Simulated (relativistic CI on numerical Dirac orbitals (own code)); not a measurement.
## Ti³⁺: relativistic CI calculation

System: Ti³⁺.
Method: Dirac-Coulomb-Breit CI, KLI orbitals optimised for each configuration, model QED (radiative potential, 1s self-energy scaled to tabulated hydrogen-like ionisation energies), valence Slater integrals scaled by 0.7, multiplet model of photoemission in the sudden approximation in a parametric crystal field (relativistic CI on numerical Dirac orbitals, in-house).

### The input
```
atom Ti  Z=22  charge=3  electrons=19
nucleus A=48  rms_radius_fm=3.5921
hamiltonian dirac-coulomb  breit=on  qed=on  c_scale=1
orbitals kli  potential=per-configuration
slater_scale 0.7
correlation none
mixing on
configurations
  [Ar] 3d
  [Ne] 3s 3p6 3d
end
photoemission 3s T=300 lorentz=1.5 gauss=0.6
crystal_field Td 10Dq=-14750
```

The program writes its results to a structured record and prints no log; tables and figures of this report are taken from that record.

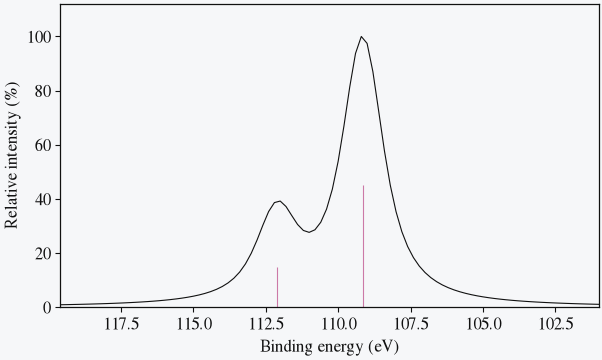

3s photoemission of Ti³⁺, [Ar] 3d, in a field of Td symmetry with 10Dq = −14,750 cm⁻¹. Sticks are the strongest transitions, on a scale of their own. Multiplet model: relativistic Dirac–Coulomb–Breit theory, one configuration a step, Slater integrals scaled by 0.7, 300 K, Voigt broadening (Lorentzian 1.5 eV, Gaussian 0.6 eV full widths), computed with a radial Dirac CI code. The main maxima lie at 109.2 eV (100) and 112.1 eV (39), heights in % of the largest; the centroid is at 109.9 eV. The ground state has S = 0.50.

### Key numbers

- outcome: converged
- hardware: 1 CPU thread, shared host

### Notes

Caveats: free-ion energies without screening by ligands, so binding energies differ from solids by tens of eV; the exchange splitting of an s hole is too large without intra-shell correlation.
